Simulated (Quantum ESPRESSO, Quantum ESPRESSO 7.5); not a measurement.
# Ir(111), 5 layers against a metal electrode: a series in the charge of the slab

Wanted: a table for Ir(111), 5 layers against a metal electrode against the charge of the slab, and what can be fitted to it.

Main program and level: Quantum ESPRESSO 7.5; plane-wave DFT, PBE, GBRV ultrasoft pseudopotentials.

**1. Starting point**

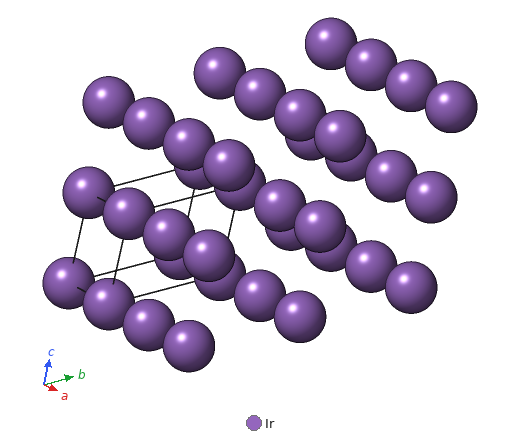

Start, viewed from the side, with the c axis up; iridium purple. 3×2×2 cells are drawn. Some periodic images of atoms are drawn too.

Set-up: The slab is relaxed neutral, then held. ESM with bc3: vacuum below and a metal electrode about 6 Å above the top atoms. Cold smearing of 0.02 Ry. Charges are set per cell from the starting area. The slabs take the lattice constants of the bulk relaxed by the same program.

Members 2, 3, 4.5, 6, 7 and 8 took the same steps and show in the table alone.

**2. Relaxing cell and ions of the reference**

The bulk crystal is relaxed in cell and atoms; the members are built on its lattice constants.

ref.vc.in reads:

```
&control
  prefix = 'ref.vc'
  outdir = './out'
  pseudo_dir = './pseudo'
  nstep = 40
  forc_conv_thr = 0.0003
  calculation = 'vc-relax'
/
&system
  ibrav = 0
  nat = 1
  ntyp = 1
  ecutwfc = 50
  ecutrho = 250
  occupations = 'smearing'
  smearing = 'mv'
  degauss = 0.02
/
&electrons
  conv_thr = 1e-09
  mixing_beta = 0.4
  electron_maxstep = 120
/
&ions
/
&cell
  press_conv_thr = 0.3
/
ATOMIC_SPECIES
  Ir  192.2170  ir_pbe_v1.2.uspp.F.UPF
CELL_PARAMETERS angstrom
  0.00000000000000 1.92000000000000 1.92000000000000
  1.92000000000000 0.00000000000000 1.92000000000000
  1.92000000000000 1.92000000000000 0.00000000000000
ATOMIC_POSITIONS crystal
  Ir  0.000000000000 0.000000000000 0.000000000000
K_POINTS automatic
  18 18 18 0 0 0
```

The run is started by

```console
> OMP_NUM_THREADS=1 mpirun -n 4 pw.x -nk 4 -in ref.vc.in > ref.vc.out
```

The program printed:

```text
Program PWSCF v.7.5 starts
[citation notice left out]

     Parallel version (MPI & OpenMP), running on       4 processor cores
     Number of MPI processes:                 4
     Threads/MPI process:                     1

     MPI processes distributed on     1 nodes
[...]
Current dimensions of program PWSCF are:
     Max number of different atomic species (ntypx) = 10
     Max number of k-points (npk) =  40000
     Max angular momentum in pseudopotentials (lmaxx) =  4
     Message from routine setup:
     using ibrav=0 with symmetry is DISCOURAGED, use correct ibrav instead

     K-points division:     npool     =       4
     Subspace diagonalization in iterative solution of the eigenvalue problem:
     a serial algorithm will be used

     G-vector sticks info
     --------------------
     sticks:   dense  smooth     PW     G-vecs:    dense   smooth      PW
     Sum         451     361    121                 6375     4573     893

     Using Slab Decomposition

     bravais-lattice index     =            0
     lattice parameter (alat)  =       5.1312  a.u.
     unit-cell volume          =      95.5279 (a.u.)^3
     number of atoms/cell      =            1
     number of atomic types    =            1
     number of electrons       =        15.00
     number of Kohn-Sham states=           12
     kinetic-energy cutoff     =      50.0000  Ry
     charge density cutoff     =     250.0000  Ry
     scf convergence threshold =      1.0E-09
     mixing beta               =       0.4000
     number of iterations used =            8  plain     mixing
     energy convergence thresh.=      1.0E-04
     force convergence thresh. =      3.0E-04
     press convergence thresh. =      3.0E-01
     Exchange-correlation= SLA  PW   PBE  PBE
                           (   1   4   3   4   0   0   0)
     nstep                     =           40

     celldm(1)=   5.131155  celldm(2)=   0.000000  celldm(3)=   0.000000
     celldm(4)=   0.000000  celldm(5)=   0.000000  celldm(6)=   0.000000

     crystal axes: (cart. coord. in units of alat)
               a(1) = (   0.000000   0.707107   0.707107 )
               a(2) = (   0.707107   0.000000   0.707107 )
               a(3) = (   0.707107   0.707107   0.000000 )

     reciprocal axes: (cart. coord. in units 2 pi/alat)
               b(1) = ( -0.707107  0.707107  0.707107 )
               b(2) = (  0.707107 -0.707107  0.707107 )
               b(3) = (  0.707107  0.707107 -0.707107 )

     PseudoPot. # 1 for Ir read from file:
     ./pseudo/ir_pbe_v1.2.uspp.F.UPF
     Pseudo is Ultrasoft + core correction, Zval = 15.0
     Generated by new atomic code, or converted to UPF format
     Using radial grid of  983 points,  7 beta functions with:
                l(1) =   0
                l(2) =   0
                l(3) =   1
                l(4) =   1
                l(5) =   1
                l(6) =   2
                l(7) =   2
     Q(r) pseudized with  8 coefficients,  rinner =    1.400   1.400   1.400
                                                       1.400   1.400

     atomic species   valence    mass     pseudopotential
     Ir               15.00   192.21700     Ir( 1.00)

     48 Sym. Ops., with inversion, found

   Cartesian axes

     site n.     atom                  positions (alat units)
         1        Ir     tau(   1) = (   0.0000000   0.0000000   0.0000000  )

     number of k points=   195  Marzari-Vanderbilt smearing, width (Ry)=  0.0200

     Number of k-points >= 100: set verbosity='high' to print them.

     Dense  grid:     6375 G-vectors     FFT dimensions: (  25,  25,  25)

     Smooth grid:     4573 G-vectors     FFT dimensions: (  24,  24,  24)

     Estimated max dynamical RAM per process >      18.88 MB

     Estimated total dynamical RAM >      70.84 MB

     Initial potential from superposition of free atoms

     starting charge      14.5000, renormalised to      15.0000

     negative rho (up, down):  3.793E-01 0.000E+00
     Starting wfcs are   12 randomized atomic wfcs

     total cpu time spent up to now is        0.7 secs

     per-process dynamical memory:    17.5 Mb

     Self-consistent Calculation

     iteration #  1     ecut=    50.00 Ry     beta= 0.40
     Davidson diagonalization with overlap
     ethr =  1.00E-02,  avg # of iterations =  4.4

     negative rho (up, down):  3.403E-01 0.000E+00

     total cpu time spent up to now is        1.4 secs

     total energy              =    -181.72551935 Ry
     estimated scf accuracy    <       0.64919170 Ry

     iteration #  2     ecut=    50.00 Ry     beta= 0.40
[...]
negative rho (up, down):  3.228E-01 0.000E+00

[...]
total energy              =    -181.77125013 Ry
     estimated scf accuracy    <       0.04351921 Ry

     iteration #  3     ecut=    50.00 Ry     beta= 0.40
[...]
negative rho (up, down):  3.183E-01 0.000E+00

[...]
total energy              =    -181.78006420 Ry
     estimated scf accuracy    <       0.00126160 Ry

     iteration #  4     ecut=    50.00 Ry     beta= 0.40
[...]
negative rho (up, down):  3.176E-01 0.000E+00

[...]
total energy              =    -181.78018079 Ry
     estimated scf accuracy    <       0.00032141 Ry

     iteration #  5     ecut=    50.00 Ry     beta= 0.40
[...]
negative rho (up, down):  3.180E-01 0.000E+00

[...]
total energy              =    -181.78025608 Ry
     estimated scf accuracy    <       0.00000428 Ry

     iteration #  6     ecut=    50.00 Ry     beta= 0.40
[...]
negative rho (up, down):  3.180E-01 0.000E+00

[...]
total energy              =    -181.78025708 Ry
     estimated scf accuracy    <       0.00000003 Ry

     iteration #  7     ecut=    50.00 Ry     beta= 0.40
[...]
negative rho (up, down):  3.180E-01 0.000E+00

[...]
total energy              =    -181.78025713 Ry
     estimated scf accuracy    <          9.9E-09 Ry

     iteration #  8     ecut=    50.00 Ry     beta= 0.40
[...]
negative rho (up, down):  3.180E-01 0.000E+00

[...]
End of self-consistent calculation

     Number of k-points >= 100: set verbosity='high' to print the bands.

     the Fermi energy is    24.9158 ev

!    total energy              =    -181.78025716 Ry
     estimated scf accuracy    <          9.8E-10 Ry
[...]
estimated scf accuracy    <          7.9E-10 Ry
     smearing contrib. (-TS)   =      -0.00001215 Ry
     internal energy E=F+TS    =    -181.78041716 Ry

     The total energy is F=E-TS. E is the sum of the following terms:
     one-electron contribution =      -9.59428698 Ry
     hartree contribution      =      18.34910695 Ry
     xc contribution           =     -50.37722580 Ry
     ewald contribution        =    -140.15801133 Ry

     convergence has been achieved in   6 iterations

     negative rho (up, down):  3.164E-01 0.000E+00

     Forces acting on atoms (cartesian axes, Ry/au):

     atom    1 type  1   force =     0.00000000    0.00000000    0.00000000

     Total force =     0.000000     Total SCF correction =     0.000000

     Computing stress (Cartesian axis) and pressure

     negative rho (up, down):  3.164E-01 0.000E+00
          total   stress  (Ry/bohr**3)                   (kbar)     P=      -64.86
  -0.00044089  -0.00000000   0.00000000          -64.86       -0.00        0.00
  -0.00000000  -0.00044089  -0.00000000           -0.00      -64.86       -0.00
  -0.00000000  -0.00000000  -0.00044089           -0.00       -0.00      -64.86

     Energy error            =      1.7E-04 Ry
     Gradient error          =      0.0E+00 Ry/Bohr
     Cell gradient error     =      6.5E+01 kbar

     number of scf cycles    =   2
     number of bfgs steps    =   1

     enthalpy           old  =    -181.7802571624 Ry
     enthalpy           new  =    -181.7804293029 Ry

     CASE: enthalpy          _new < enthalpy          _old

     new trust radius        =       0.0124456230 bohr
     new conv_thr            =            1.0E-11 Ry

     new unit-cell volume =     97.82878 a.u.^3 (    14.49673 Ang^3 )
     density =     22.01764 g/cm^3

CELL_PARAMETERS (angstrom)
  -0.000000000   1.935292798   1.935292798
   1.935292798  -0.000000000   1.935292798
   1.935292798   1.935292798  -0.000000000

ATOMIC_POSITIONS (crystal)
Ir               0.0000000000        0.0000000000        0.0000000000

[...]
NEW-OLD atomic charge density approx. for the potential
     New effective cutoffs (rho, wfc):  244.99   49.21

     negative rho (up, down):  3.171E-01 0.000E+00

     total cpu time spent up to now is        9.2 secs

     per-process dynamical memory:    25.5 Mb

     Self-consistent Calculation

     iteration #  1     ecut=    50.00 Ry     beta= 0.40
     Davidson diagonalization with overlap
     ethr =  1.00E-06,  avg # of iterations =  4.3

     negative rho (up, down):  3.172E-01 0.000E+00

     total cpu time spent up to now is       10.0 secs

     total energy              =    -181.78086012 Ry
     estimated scf accuracy    <       0.00005946 Ry

[...]
iteration #  8     ecut=    50.00 Ry     beta= 0.40
[...]
negative rho (up, down):  3.172E-01 0.000E+00

[...]
End of self-consistent calculation

     Number of k-points >= 100: set verbosity='high' to print the bands.

     the Fermi energy is    24.1688 ev

!    total energy              =    -181.78086872 Ry
     estimated scf accuracy    <          1.6E-13 Ry
     smearing contrib. (-TS)   =      -0.00007470 Ry
     internal energy E=F+TS    =    -181.78079403 Ry

     The total energy is F=E-TS. E is the sum of the following terms:
     one-electron contribution =      -8.35488883 Ry
     hartree contribution      =      18.01453038 Ry
     xc contribution           =     -50.40337422 Ry
     ewald contribution        =    -141.03706136 Ry

     convergence has been achieved in   8 iterations

     negative rho (up, down):  3.172E-01 0.000E+00

     Forces acting on atoms (cartesian axes, Ry/au):

     atom    1 type  1   force =     0.00000000    0.00000000    0.00000000

     Total force =     0.000000     Total SCF correction =     0.000000

     Computing stress (Cartesian axis) and pressure

     negative rho (up, down):  3.172E-01 0.000E+00
          total   stress  (Ry/bohr**3)                   (kbar)     P=       -3.47
  -0.00002357  -0.00000000   0.00000000           -3.47       -0.00        0.00
  -0.00000000  -0.00002357   0.00000000           -0.00       -3.47        0.00
   0.00000000   0.00000000  -0.00002357            0.00        0.00       -3.47

     Energy error            =      4.4E-04 Ry
     Gradient error          =      0.0E+00 Ry/Bohr
     Cell gradient error     =      3.5E+00 kbar

     number of scf cycles    =   3
     number of bfgs steps    =   2

     enthalpy           old  =    -181.7804293029 Ry
     enthalpy           new  =    -181.7808687232 Ry

     CASE: enthalpy          _new < enthalpy          _old

     new trust radius        =       0.0006916103 bohr
     new conv_thr            =            1.0E-11 Ry

     new unit-cell volume =     97.72621 a.u.^3 (    14.48153 Ang^3 )
     density =     22.04075 g/cm^3

CELL_PARAMETERS (angstrom)
  -0.000000000   1.934616178   1.934616178
   1.934616178  -0.000000000   1.934616178
   1.934616178   1.934616178  -0.000000000

ATOMIC_POSITIONS (crystal)
Ir               0.0000000000        0.0000000000        0.0000000000

[...]
NEW-OLD atomic charge density approx. for the potential
     New effective cutoffs (rho, wfc):  245.16   49.25

     negative rho (up, down):  3.172E-01 0.000E+00

     total cpu time spent up to now is       13.5 secs

     per-process dynamical memory:    25.5 Mb

[...]
!    total energy              =    -181.78086988 Ry
[...]
Total force =     0.000000     Total SCF correction =     0.000000
[...]
Self-consistent Calculation

     iteration #  1     ecut=    50.00 Ry     beta= 0.40
     Davidson diagonalization with overlap
     ethr =  1.00E-06,  avg # of iterations = 15.8

     negative rho (up, down):  3.394E-01 0.000E+00

     total cpu time spent up to now is       18.6 secs

     total energy              =    -181.71905676 Ry
     estimated scf accuracy    <       0.68106136 Ry

[...]
iteration # 10     ecut=    50.00 Ry     beta= 0.40
[...]
negative rho (up, down):  3.172E-01 0.000E+00

[...]
End of self-consistent calculation

     Number of k-points >= 100: set verbosity='high' to print the bands.

     the Fermi energy is    24.2012 ev

!    total energy              =    -181.78093119 Ry
     estimated scf accuracy    <          4.9E-13 Ry
     smearing contrib. (-TS)   =      -0.00007819 Ry
     internal energy E=F+TS    =    -181.78085300 Ry

     The total energy is F=E-TS. E is the sum of the following terms:
     one-electron contribution =      -8.28539276 Ry
     hartree contribution      =      17.99582068 Ry
     xc contribution           =     -50.40489273 Ry
     ewald contribution        =    -141.08638819 Ry

     convergence has been achieved in  10 iterations

     negative rho (up, down):  3.172E-01 0.000E+00

     Forces acting on atoms (cartesian axes, Ry/au):

     atom    1 type  1   force =     0.00000000    0.00000000    0.00000000

     Total force =     0.000000     Total SCF correction =     0.000000

     Computing stress (Cartesian axis) and pressure

     negative rho (up, down):  3.172E-01 0.000E+00
          total   stress  (Ry/bohr**3)                   (kbar)     P=       -0.70
  -0.00000475  -0.00000000  -0.00000000           -0.70       -0.00       -0.00
  -0.00000000  -0.00000475  -0.00000000           -0.00       -0.70       -0.00
  -0.00000000  -0.00000000  -0.00000475           -0.00       -0.00       -0.70

[...]
=------------------------------------------------------------------------------=
   JOB DONE.
=------------------------------------------------------------------------------=
```

Wall time 24 s (4 MPI ranks of Arm Neoverse V1, shared host); peak memory 0.23 GiB; 96 s of CPU time.

Step by step:

| step | energy less that of the first step (eV) | largest force (eV/Å) | volume (Å³) |
| --- | --- | --- | --- |
| 1 | 0.0000 | 0.0000 | 14.16 |
| 2 | -0.0023 | 0.0000 | 14.77 |
| 3 | -0.0083 | 0.0000 | 14.50 |
| 4 | -0.0083 | 0.0000 | 14.48 |
| 5 | -0.0092 | 0.0000 | 14.48 |

```
conventional cell, symmetrised  before  after  change
                         a (Å)   3.840  3.869  +0.8 %
                         b (Å)   3.840  3.869  +0.8 %
                         c (Å)   3.840  3.869  +0.8 %
              volume (Å³/atom)   14.16  14.48  +2.3 %
```

Final coordinates:

```cif
data_structure
_symmetry_space_group_name_H-M 'P 1'
_symmetry_Int_Tables_number 1
_cell_length_a 2.7360
_cell_length_b 2.7360
_cell_length_c 2.7360
_cell_angle_alpha 60.000
_cell_angle_beta 60.000
_cell_angle_gamma 60.000
_cell_volume 14.48
loop_
_atom_site_label
_atom_site_type_symbol
_atom_site_fract_x
_atom_site_fract_y
_atom_site_fract_z
_atom_site_occupancy
Ir1 Ir 0.00000 0.00000 0.00000 1
```

 The last row is no step: it is a fresh SCF in the final cell with a new plane-wave basis, -1 meV from the row before.

Numbers from this step:

```
free energy  : -2473.2556 eV
Fermi energy : 24.20 eV
```

[end of part 1 of 4]

[Logs are printed without paths, hosts, clocks, repeated set-up lines and the standing remarks that a program may print on its own settings, such as how far it seeks lower states.]

[Hosts, paths, dates, database ids (printed as entryN), source tags and the programs' standing remarks are cut or masked in the printed files.]

[Maps of the electrostatic potential energy from the unnamed code leave out the sawtooth potential of an applied field or a dipole correction, so their vacuum need not be flat; planar profiles and work functions include it.]
